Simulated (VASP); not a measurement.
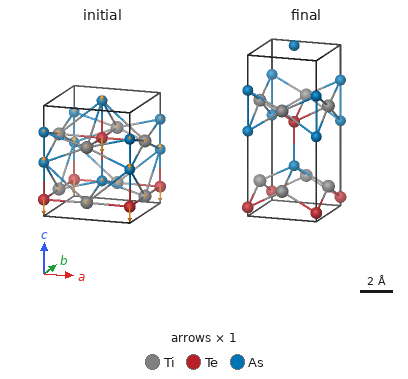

The structure of a crystal of Ti2TeAs2 (a generated structure, set up in I4mm) before (left) and after (right) a relaxation, at one scale. The orange arrows give the displacements (the part carried along by the change of the cell is left out), at their true length.

Style: ball-and-stick. Shown: the conventional cell (2 times the calculation's cell), slightly off an axis. Lengths and directions refer to the drawn axes.

The run lets cell and atoms move.

Theory: Kohn-Sham DFT of a periodic cell, PBE, VASP PAW PBE potentials, recommended in VASP 6.6.1.

Input file:
```
PREC = Normal ; ENCUT = 520
EDIFF = 1E-4 ; ISMEAR = 0
SIGMA = 0.15 ; LREAL = F
LASPH = T ; NELM = 60
ALGO = Fast ; ISIF = 3
LWAVE = F ; LCHARG = F
GGA = PE ; IBRION = 2
NSW = 24 ; EDIFFG = -0.08
```

Launched with:
```bash
cat potpaw_PBE.64/Ti_sv/POTCAR potpaw_PBE.64/Te/POTCAR potpaw_PBE.64/As/POTCAR > POTCAR
mpirun -np 1 vasp_std > vasp.out
```

### Describe what moved and what it gained.

The relaxation stopped without meeting its thresholds, so the last structure isn't shown to be converged. The atom that moves furthest relative to the cell is the Te atom (1.01 Å along −c). Largest moves by element: Te 1.01 Å, As 0.44 Å, Ti 0.18 Å. The volume changes by −7.5 %, with a = b 5.868 → 4.674 Å (−20.3 %), c 7.299 → 10.646 Å (+45.9 %). Among the contacts that change: As–Te 2.467 → 5.047 Å, As–Te 4.314 → 3.317 Å, As–As 1.993 → 2.693 Å, As–Ti 3.811 → 4.466 Å. Bonds break, among them: As–Te (2.47 → 5.05 Å). Bond angles that change, for instance: Te–Ti–Te 178.6° → 124.1°, Ti–Te–Ti 178.6° → 124.1°, Ti–Te–As 90.7° → 118.0°. The space group stays I4mm (No. 107). The energy falls by 5.498 eV per cell of the calculation in 23 geometry steps. The largest force component goes from 9.5 to 0.49 eV/Å. The pressure goes from 3.20 to 3.59 GPa.

Timing: the PBE cell relaxation behind this (5 atoms in its input) lasted 12 min of wall time on one MPI rank of Intel Xeon Platinum 8488C (Sapphire Rapids). The host was shared, so the time is rough.
